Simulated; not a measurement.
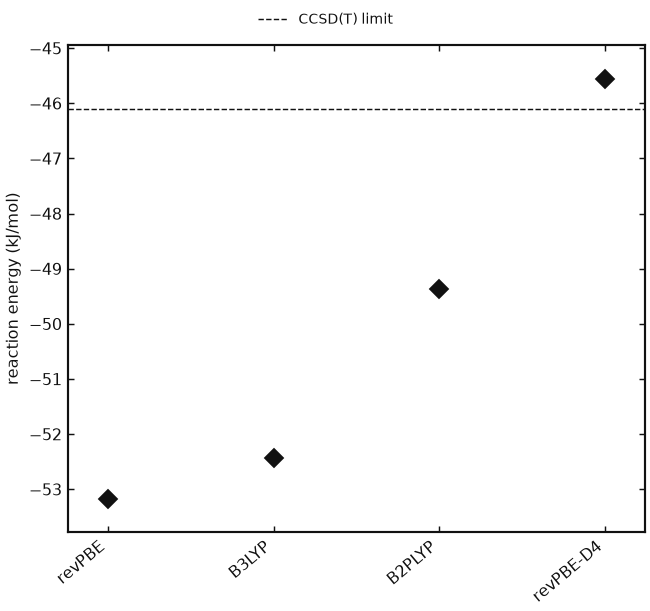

Electronic reaction energy of CH₄AlClO₂ (C[O][Al]([OH])[Cl]) + HF (F) → AlHOClF ([OH][Al]([F])[Cl]) + CH₄O (CO) (SMILES in brackets) at several levels (functionals in def2-TZVPP unless a basis is named), isolated molecules at PBE0-D4 triple-zeta geometries, minima by their frequencies, no zero-point or thermal terms. The line is frozen-core CCSD(T) at the basis limit (MP2 extrapolated from triple and quadruple zeta, plus CCSD(T) less MP2 in a smaller set). B2PLYP holds a correlation term that converges slowly with the basis, so part of the distance to the limit is basis error. No dispersion term is added to revPBE, B3LYP and B2PLYP.

### Which level comes closest to the line (CCSD(T) limit), and which misses most?

Closest revPBE-D4 (−45.6 kJ/mol), against −46.1 kJ/mol; farthest revPBE (−53.2 kJ/mol).

### Give the values.

| level | kJ/mol | less CCSD(T) limit |
| --- | --- | --- |
| revPBE | −53.2 | −7.1 |
| B3LYP | −52.4 | −6.3 |
| B2PLYP | −49.4 | −3.3 |
| revPBE-D4 | −45.6 | 0.5 |
| CCSD(T) limit | −46.1 | 0.0 |

Known limits of this run: one conformer of each flexible molecule.
